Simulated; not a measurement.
# Na on the Rh(111) surface

Na atoms on one face of a Rh(111) slab of four planes, one for every nine atoms of the outermost plane. The atoms were relaxed with PBE. Deeper planes are drawn paler.

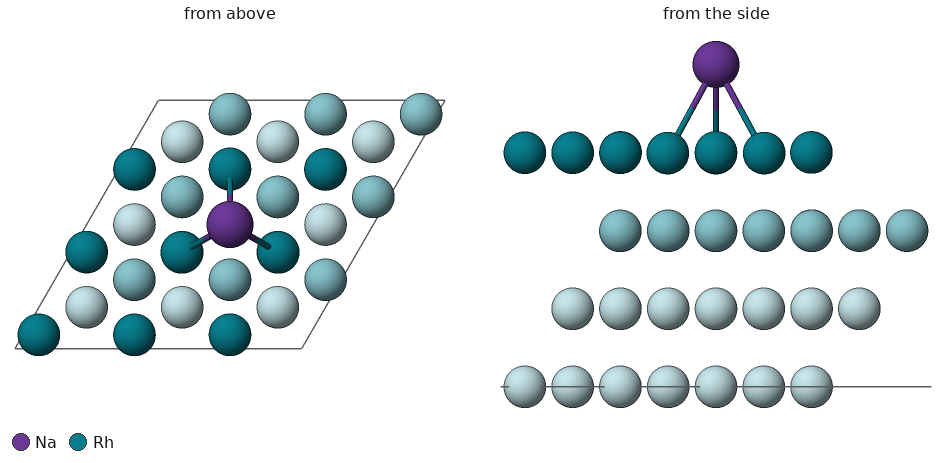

Each Na sits in a hollow between three atoms, 2.48 Å above the outermost plane of Rh, with Na–Rh distances of 2.95 Å. No atom of the second plane lies below it, which makes it the fcc hollow. Whether another site would be lower in energy isn't told by this run.

Measured cost: 11 min on 4 threads of Arm Neoverse V1, shared host (relaxation of atoms, PBE, NaRh36, 37 atoms, k-mesh 4×4×1, cutoff 420 eV).
